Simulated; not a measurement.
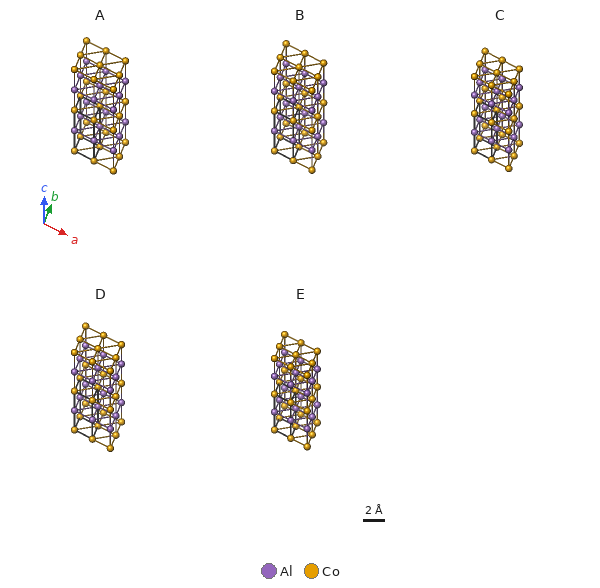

5 geometries from one relaxation of solid AlCo (a generated structure, set up in P6/mmm) (coarse preliminary run), in shuffled order. The picture is a ball-and-stick view of the cell of the calculation, repeated 2 × 2 × 2 with one cell outlined, seen from a free direction.

Theory: DFT PBE, scalar-relativistic, plane waves, PAW. (plane-wave cutoff 420 eV; k-point mesh 12 × 12 × 4; occupations gaussian; smearing width 0.1 eV; collinear spin; cell and atoms relaxed; force threshold 0.04 eV/Å; at most 70 steps)

Question: Order the frames from highest to lowest energy.

Answer: E, C, D, B, A. They are steps 0, 1, 2, 3, 11, at +1776 meV per atom, +827 meV per atom, +314 meV per atom, +146 meV per atom relative to the last. No atom moves by more than 0.005 Å relative to the cell. The volume changes by +61.7 %, with a = b 2.179 → 2.595 Å (+19.1 %), c 4.164 → 4.748 Å (+14.0 %). Near-neighbour distances that change, for instance: Co–Co 2.179 → 2.595 Å, Al–Al 2.179 → 2.595 Å, Al–Co 2.082 → 2.374 Å. The space group stays P6/mmm (No. 191). After 9 accepted moves (11 points after the start) the energy has fallen by 1776 meV per atom. All forces vanish by symmetry, so only the cell relaxes. The pressure goes from 162.25 to 0.09 GPa. The SCF was repeated twice at an unchanged geometry on a basis and grid sized afresh for the cell, which shifted the energy by 101 meV per atom at most. The program noted that the starting moments weren't kept. The run may lie on a higher electronic state than the lowest, so the end point isn't shown to be the ground-state structure. Cost: 40 s on 1 thread of Arm Neoverse V2, with other jobs on the host, peak memory 0.31 GiB.

Limits of the set-up: the k-point mesh is coarse for a cell with partly filled bands.
